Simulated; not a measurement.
# 93SiO₂–7B₂O₃ (mol %) glass: pair distribution functions

A 93SiO₂–7B₂O₃ (mol %) glass at 2.16 g/cm³. 88 atoms were held at 4000 K as a melt, then quenched to 300 K at 100 K/ps, with Guillot and Sator's pair potential (2007) with the boron terms of Wang and co-workers (2018), and the energy was minimised. The density was set from the start. g(r) compares the number of pairs at each distance with that of a uniform spread of atoms; distances are smeared by 0.09 Å. Other pairs aren't drawn.

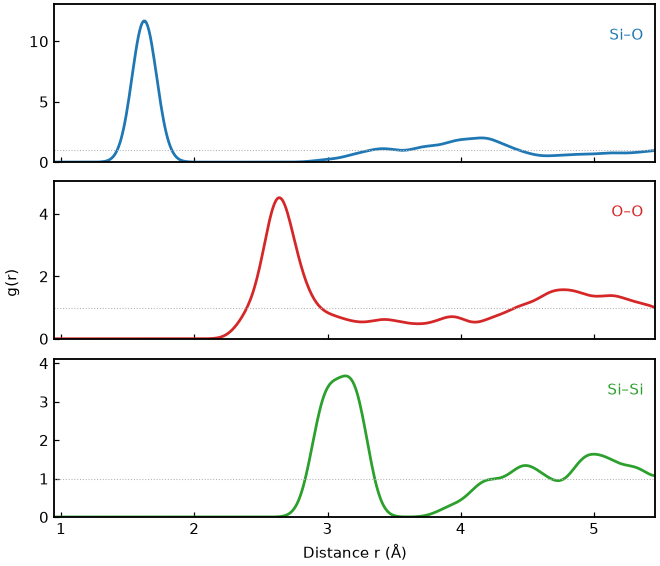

The Si–O bonds average 1.64 Å, with a spread of 0.02 Å, and no Si–O pair lies between 1.76 and 2.95 Å, so neighbours can be counted without a choice of cutoff: every Si atom has four. The curves end at 5.5 Å, half the width of the periodic box.

Unless a measurement is named, the values are calculated.

Measured cost: 6.2 s on 4 threads of Intel Xeon Platinum 8375C at 2.90GHz (Ice Lake), shared host (SCF, PBE, Si13B2O29, 88 atoms, k-mesh 1×1×1, cutoff 420 eV).
